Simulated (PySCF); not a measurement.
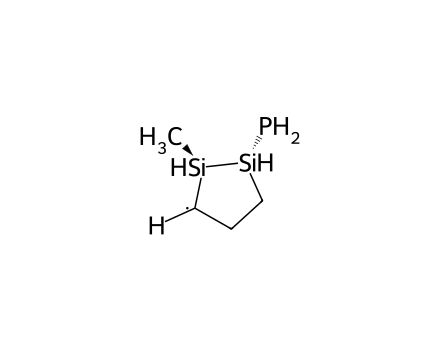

Charge 0, doublet. The computed structure is the end point of a GFN2-xTB optimisation. No frequency run is at hand to confirm it as a minimum. Level of theory: UKS B3LYP, pcH-1 on C H P Si, non-relativistic (PySCF 2.14.0).

What is the ⟨S²⟩ of the determinant?

Answer. 0.754.

Estimate the isotropic g value.

Answer. 2.00265.

The geometry is semi-empirical. Around P, Si such bond lengths and angles can be off by a tenth of an ångström or more and by several degrees, and values that hang on the shape move with them.

The PySCF run behind this (19 atoms in its input) took 2.3 min of wall time on one thread of Arm Neoverse V1, with a peak memory of 1.2 GiB. The host was shared, so the time is rough.
